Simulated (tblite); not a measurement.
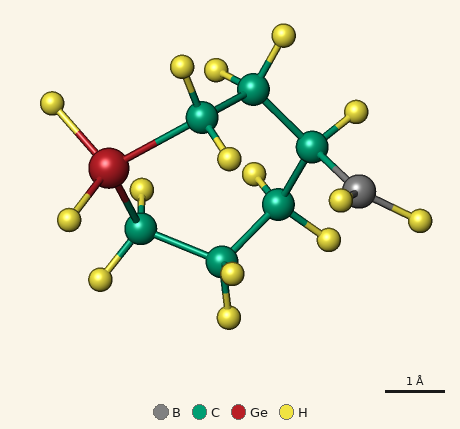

Starting structure of C$_{6}$H$_{15}$BGe. Style: ball-and-stick. Shown from a free direction.

These are results of GFN2-xTB geometry optimisation, gas phase (tblite), not measurements.

```xyz
23

B    -2.1077   -0.7778    0.7167
C    -1.3035   -0.4599   -0.5961
C    -0.9965    1.0085   -0.6697
C    -0.1580    1.5403    0.4443
C     1.2782    1.5290   -0.0442
Ge    2.1376   -0.1301    0.4597
C     0.7859   -1.5284    0.3661
C    -0.1027   -1.3370   -0.8069
H    -1.7198   -1.3293    1.6705
H    -3.2485   -0.3943    0.7637
H    -1.9980   -0.6808   -1.4402
H    -1.9835    1.5582   -0.6152
H    -0.5884    1.2801   -1.6621
H    -0.4857    2.5831    0.6428
H    -0.2584    0.9541    1.3903
H     1.7979    2.3938    0.4454
H     1.2840    1.6166   -1.1542
H     2.7612   -0.0525    1.8832
H     3.2249   -0.4452   -0.5996
H     1.3263   -2.5087    0.2830
H     0.2785   -1.5493    1.3458
H     0.4944   -0.9047   -1.6457
H    -0.4230   -2.3388   -1.1675
```

Where does the relaxation end?

The energy falls by 15.6 kcal/mol in 134 geometry steps. The largest move after the best rigid fit is that of H17, 1.09 Å. Largest moves by element: H 1.09 Å, C 0.47 Å, Ge 0.33 Å, B 0.15 Å. Among the contacts that change: C5–Ge6 1.935 → 1.986 Å, Ge6–H18 1.556 → 1.511 Å, C3–C4 1.492 → 1.537 Å, C7–C8 1.484 → 1.526 Å. Among the angles between lasting bonds that change: C2–B1–H9 127.4° → 120.6°, C3–C4–C5 106.8° → 113.1°, H18–Ge6–H19 110.7° → 104.7°. Among other motions, torsion angles change about C5–Ge6 by about 45°, B1–C2 by about 40°, C4–C5 by about 35°.

The structure at the end:

```xyz
23

B    -2.2379   -0.7066    0.6923
C    -1.3016   -0.5413   -0.5623
C    -0.8282    0.8997   -0.8254
C    -0.2540    1.6120    0.4096
C     1.2637    1.7470    0.3700
Ge    2.1515   -0.0158    0.1495
C     0.8775   -1.5072    0.4087
C    -0.1813   -1.5848   -0.6876
H    -2.3040   -1.7300    1.2545
H    -2.9388    0.1717    1.0159
H    -1.9998   -0.7805   -1.3851
H    -1.6856    1.4713   -1.1878
H    -0.0778    0.9017   -1.6230
H    -0.6906    2.6115    0.4901
H    -0.5485    1.0615    1.3060
H     1.6105    2.2188    1.2908
H     1.5494    2.4065   -0.4507
H     3.3201   -0.1487    1.0984
H     2.7616   -0.1389   -1.2285
H     1.4487   -2.4384    0.4145
H     0.3939   -1.4264    1.3834
H     0.3107   -1.4808   -1.6613
H    -0.6442   -2.5754   -0.6618
```

After the run, drawn alike:

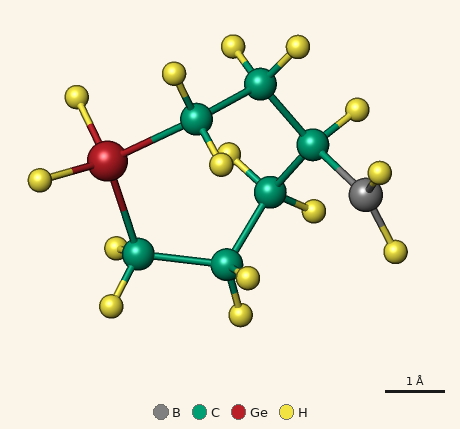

Time and hardware: the GFN2-xTB geometry optimisation behind this (23 atoms in its input) took 1.9 s (wall time) on one thread of Arm Neoverse N1, with a peak memory of 0.18 GiB. The host was shared with other jobs, which can slow a run.
